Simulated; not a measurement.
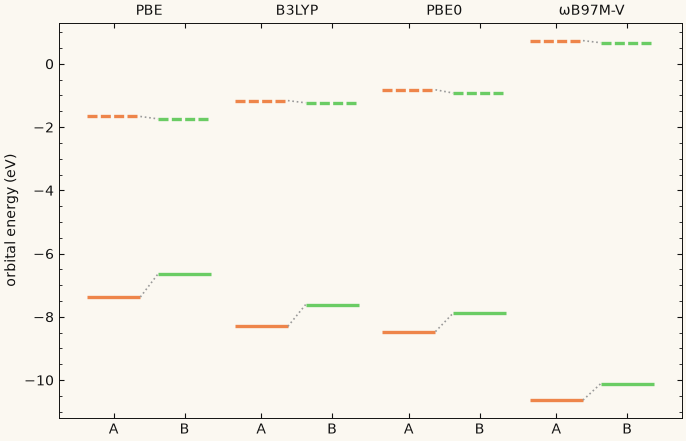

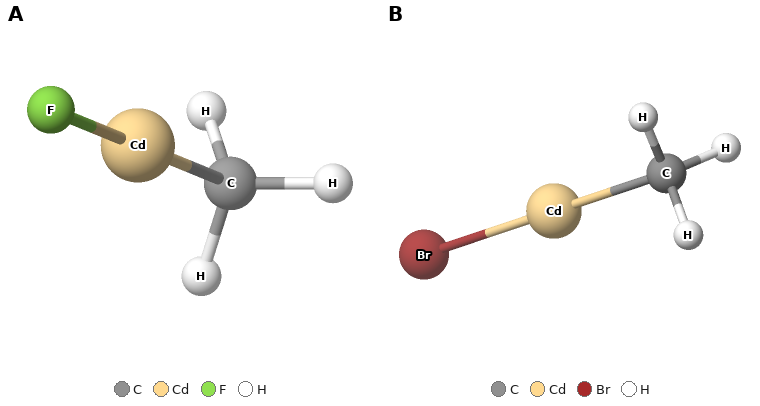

One change: A, CH₃CdF (SMILES [CH3][Cd][F]), becomes B, CH₃BrCd (SMILES [CH3][Cd][Br]). F on Cd is replaced by Br. HOMO (solid) and LUMO (dashed) computed in def2-TZVPP at PBE0-D4/def2-TZVP geometries, both minima by their frequencies, gas phase. Empty levels above zero depend strongly on the basis.

> What does the change do to HOMO and LUMO?

PBE: the HOMO rises by 0.73 eV, the LUMO falls by 0.08 eV, and the separation goes from 5.71 to 4.90 eV. B3LYP: the HOMO rises by 0.69 eV, the LUMO falls by 0.07 eV, and the separation goes from 7.14 to 6.38 eV. PBE0: the HOMO rises by 0.59 eV, the LUMO falls by 0.10 eV, and the separation goes from 7.65 to 6.96 eV. ωB97M-V: the HOMO rises by 0.52 eV, the LUMO falls by 0.07 eV, and the separation goes from 11.37 to 10.78 eV.

> Do the functionals agree on the effect?

They agree on the direction for both levels; the HOMO shift lies between 0.52 and 0.73 eV and the LUMO shift between −0.10 and −0.07 eV, while the separations themselves differ by up to 5.9 eV between functionals.

Known limits of this run: core potentials past krypton.
